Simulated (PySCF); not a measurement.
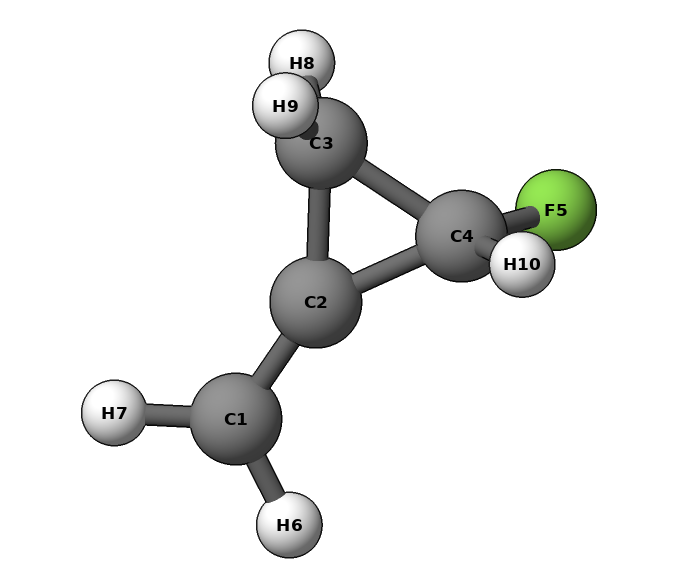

The questions are on isotropic NMR shieldings of the C atoms. The computed structure is the end point of a PBE0-D3(BJ)/def2-SVP optimisation. No frequency run is at hand to confirm it as a minimum. Properties computed with GIAO PBE0/pcSseg-2 NMR shielding, non-relativistic, gas phase (PySCF 2.14.0).

Which C atom is the most shielded (lowest chemical shift)?

Answer. C3 (169.5 ppm).

Which C atom is the least shielded (highest chemical shift)?

Answer. C2 (39.2 ppm).

How wide is the range of C shifts?

Answer. 130.3 ppm.

Give the isotropic NMR shieldings of the C atoms atom by atom.

```csv
atom,σ (ppm)
C1,63.4
C2,39.2
C3,169.5
C4,114.6
```

Timing: the PBE0/pcSseg-2 NMR shielding run behind this (10 atoms in its input) took 23 s (wall time) on one thread (processor not recorded).
